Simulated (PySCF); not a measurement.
C₅H₉FO₂Si (SMILES F/C1=C/OC[SiH2]OCC1)

Input

```
{"job": {"kind": "nmr", "xc": "PBE0", "basis": "pcSseg-1"}, "charge": 0, "multiplicity": 1}
F     -2.552562     0.847739     0.858701
C     -1.357933     0.758623     0.181459
C     -0.510752     1.752285     0.447919
O      0.736373     2.020513     0.033804
C      1.520593     1.005126    -0.585254
Si     1.704162    -0.571018     0.509135
O      0.607106    -1.707042     0.173024
C     -0.786675    -1.696817     0.088439
C     -1.322538    -0.471166    -0.667258
H     -0.861535     2.537558     1.108080
H      2.491484     1.483930    -0.721779
H      1.136464     0.786207    -1.586382
H      2.903281    -1.303491     0.136204
H      1.648664    -0.095618     1.892618
H     -1.072521    -2.610827    -0.442700
H     -1.217664    -1.726255     1.095809
H     -0.723960    -0.323274    -1.563829
H     -2.350744    -0.680155    -0.969646
```

Run with:

```sh
OMP_NUM_THREADS=1 python probes_run.py task.json out
```

Geometry: GFN2-xTB.

All numbers below come from PBE0/pcSseg-1, SCF density, gas phase, non-relativistic (PySCF 2.14.0).

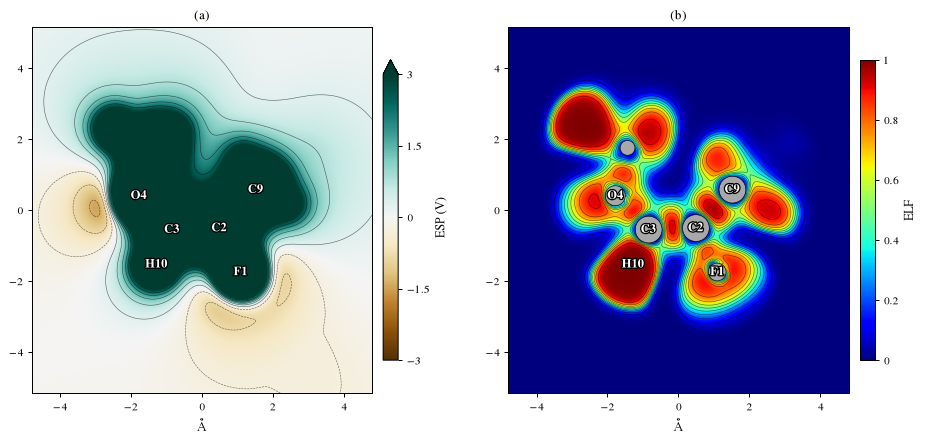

Figure 1. (a) electrostatic potential; (b) ELF on the plane of atoms O4, C3 and H10. Grey discs cover the atomic cores in the ELF map.

Q: Read the bonding off the picture.

A:
- Atoms in the plane: F, C, O and H.
- C–C (1.33 Å): the ELF peaks at about 0.90 between the atoms (a short, multiple covalent bond).
- C–O (1.34 Å): the ELF peaks at about 0.90 between the atoms, as expected for a polar covalent bond.
- C–F (1.38 Å): the ELF peaks at about 0.85 between the atoms (a shared but strongly polarised pair).
- C–H (1.08 Å): the ELF climbs to about 1 towards the hydrogen, as it does in any bond to H (an ordinary covalent bond to hydrogen).
- The ELF also peaks beside F1 and O4, away from the bonds: lone-pair regions.
- In this plane, outside the dense part of the molecule, the potential is most negative (−1.5 V) near O4.

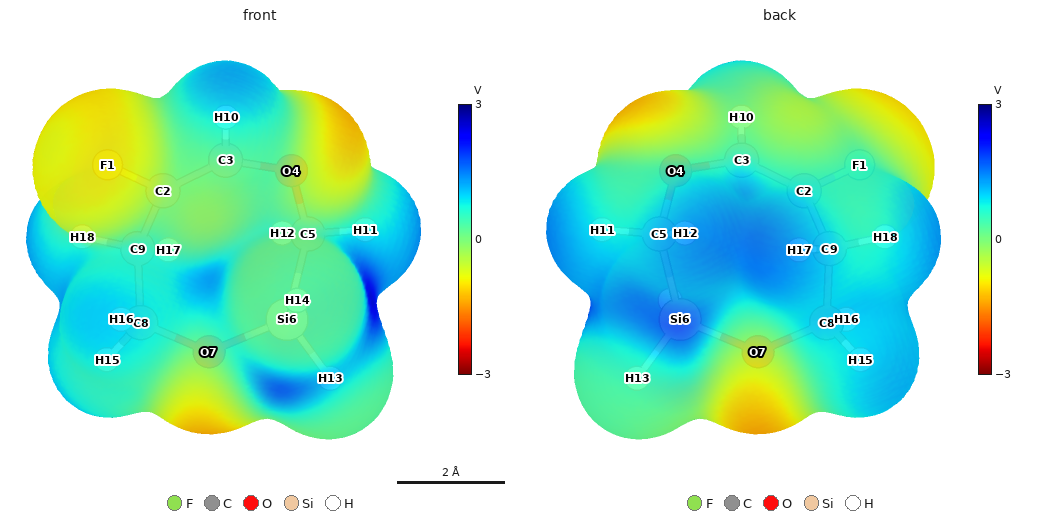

Figure 2. The electrostatic potential painted on the density surface at 0.004 e/bohr³, seen from the front and from behind; red is negative and blue positive.

Q: Which sites attract a positive test charge, and which a negative one?

A: A positive charge is drawn to the negative regions and a negative charge to the positive ones. The most negative region (about −1.3 V, or −30 kcal/mol for a unit charge) lies over O4 and O7, the most positive (about +2.3 V, or +53 kcal/mol for a unit charge) over Si6.

The PBE0/pcSseg-1 NMR shielding run behind this (18 atoms in its input) needed 87 s (wall time) on one thread of Arm Neoverse N1, with a peak memory of 0.9 GiB. The host was shared with other jobs, which can slow a run.
